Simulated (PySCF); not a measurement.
## Electronic structure of C₅H₇FO₂Si in real space

The calculation's input:

```
{"job": {"kind": "nmr", "xc": "PBE0", "basis": "pcSseg-1"}, "charge": 0, "multiplicity": 1}
O      0.773459    -1.802089     1.528885
C      0.076674    -1.074805     0.859230
O     -1.258557    -1.156494     0.938964
C     -2.028645    -0.384303     0.027340
C     -1.504903     1.039863    -0.126473
C     -0.041217     0.974770    -0.432557
C      0.687650    -0.059400    -0.010928
Si     2.542220    -0.338355    -0.172520
F      3.016811     0.805307    -1.216574
H     -2.016541    -0.887176    -0.949387
H     -3.046598    -0.403989     0.422367
H     -2.052648     1.547226    -0.920978
H     -1.655031     1.604244     0.800078
H      0.407203     1.789356    -0.982805
H      2.833180    -1.599471    -0.830596
H      3.259345    -0.045740     1.054544
```

Launched as:

```sh
OMP_NUM_THREADS=1 python probes_run.py task.json out
```

Geometry: GFN2-xTB.

All numbers below come from PySCF, PBE0/pcSseg-1, SCF density, gas phase, non-relativistic.

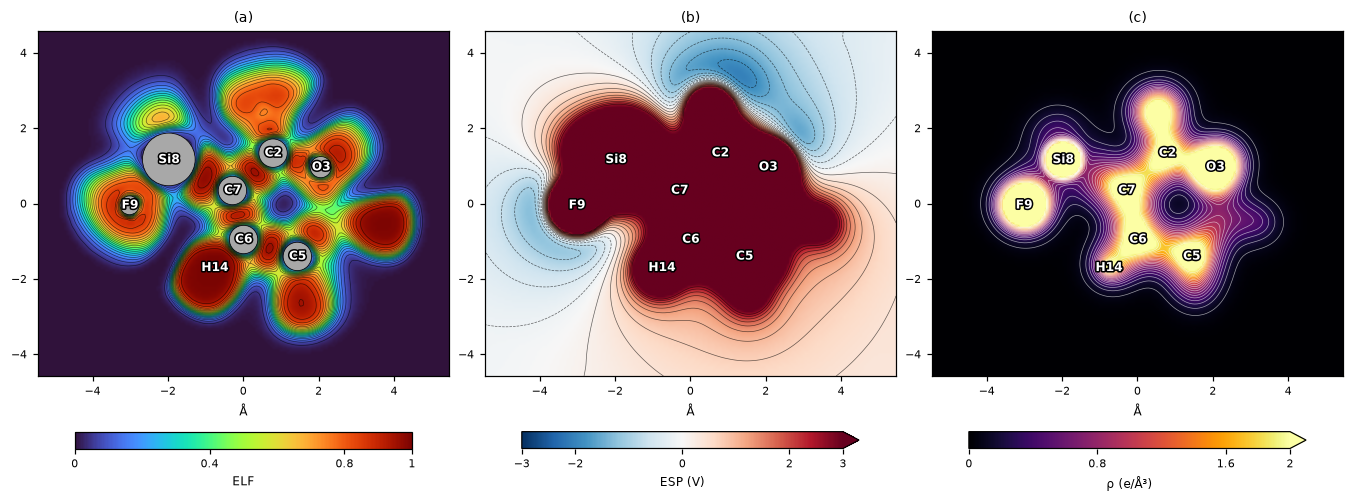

Figure 1. (a) electron localisation function; (b) electrostatic potential; (c) electron density on the plane of atoms C5, C6 and C7. Grey discs cover the atomic cores in the ELF map.

Describe what can be read from this map.

Answer. Atoms in the plane: C, O, Si, F and H. C–C (1.33 Å): ρ at the midpoint is about 2.3 e/Å³; the ELF peaks at about 0.90 between the atoms; a short, multiple covalent bond. Si–F (1.62 Å): the density is about 1 e/Å³ at the midpoint; the ELF peaks at about 0.85 in the valence shell of F, 0.5 Å from its nucleus, and is about 0.50 at the midpoint. C–Si (1.88 Å): ρ at the midpoint is about 0.95 e/Å³; the ELF peaks at about 1 between the atoms: localised, covalent bonding. C–H (1.08 Å): ρ is about 2.1 e/Å³ halfway; the ELF climbs to about 1 towards the hydrogen, as it does in any bond to H; a covalent bond by its length. C–O (1.34 Å): ρ at the midpoint is about 2.4 e/Å³; the ELF peaks at about 0.90 between the atoms (a shared but strongly polarised pair). The ELF also peaks beside F9, O3 and O1, away from the bonds: lone-pair regions. In this plane, outside the dense part of the molecule, the potential is most negative (−2.0 V) near O1, which lies off the plane.

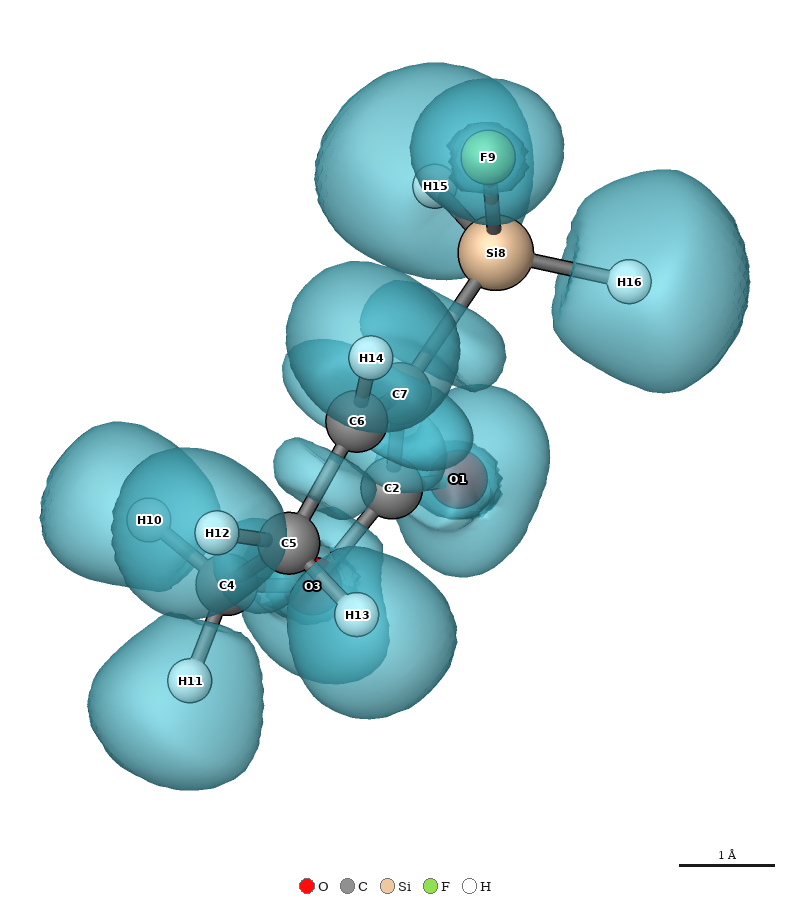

Figure 2. Isosurface of the ELF at 0.75 (cyan), seen at an oblique angle. Only the valence region is drawn (cores and ρ < 0.01 e/Å³ removed).

What do the ELF domains correspond to?

Answer. The ELF exceeds this value in four regions between bonded C–C atoms (shared pairs), one region between bonded C–Si atoms (shared pairs), seven regions around hydrogen nuclei, two regions on O in which the atom's valence shell and bonds are merged and one region wrapped around F (its lone pairs, merged into a ring or cap). Along the contacts the grid gives the following. C–O (1.21 Å): the ELF peaks at about 0.85 between the atoms; a short, multiple covalent bond.

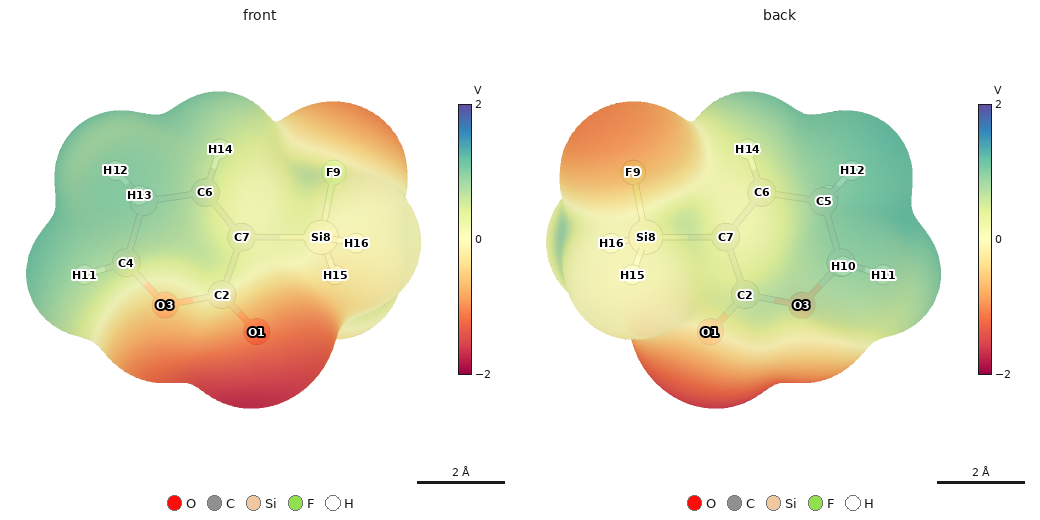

Figure 3. The electrostatic potential painted on the density surface at 0.001 e/bohr³, seen from the front and from behind; red is negative and blue positive.

Describe the electrostatic potential map.

Answer. The most negative region (about −1.7 V) lies over O1, the most positive (about +1.2 V) over C4 and H12. O1 is a likely acceptor of a hydrogen bond.

Timing: the PBE0/pcSseg-1 NMR shielding run behind this (16 atoms in its input) took 35 s on one thread of Intel Xeon 6975P-C, with a peak memory of 0.85 GiB. The host was shared with other jobs, which can slow a run.
